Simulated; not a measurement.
```sh
dft run in.yaml --threads 2 --pin off --events-out ev --progress --plain --max-ram 4352MiB
```

```yaml
crystal:
  periodic: [false, false, false]
  atoms:
    - {symbol: C, position_ang: [-0.297628, 1.535417, -0.750134]}
    - {symbol: Si, position_ang: [0.884968, 0.465102, -0.142966]}
    - {symbol: Si, position_ang: [0.399057, -1.578255, 0.783359]}
    - {symbol: Si, position_ang: [-0.711489, -3.240817, 1.470808]}
    - {symbol: H, position_ang: [-1.355774, 1.305732, -0.731192]}
    - {symbol: H, position_ang: [-0.024412, 2.492624, -1.180742]}
    - {symbol: H, position_ang: [2.329700, 0.789443, -0.173416]}
    - {symbol: H, position_ang: [-1.224421, -1.769244, 0.724284]}
basis:
  gaussian: {orbitals: def2-TZVPP}
hamiltonian: {xc: {name: B3LYP}, dispersion: d4}
```

Work out the structure from the coordinates.

Formula CH4Si3. This geometry has Cs symmetry. All atoms lie on one plane. Coordination, clear cases only: 1 C trigonal planar; 1 Si trigonal planar.

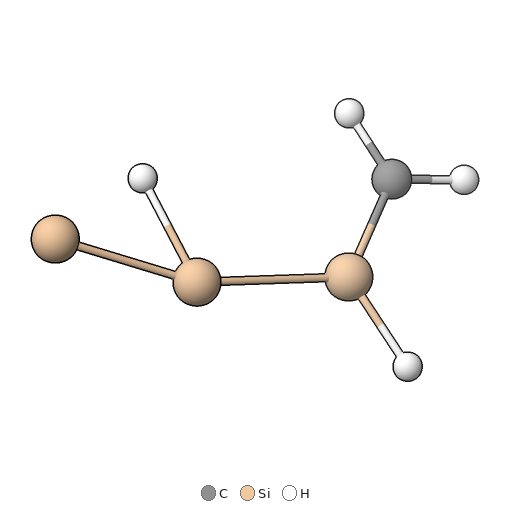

Cost: a run of the B3LYP-D4/def2-TZVPP calculation behind this (8 atoms in its input) took 7.5 s of wall time on 2 threads of Intel Xeon Platinum 8259CL. The host was shared, and the program was a development build.
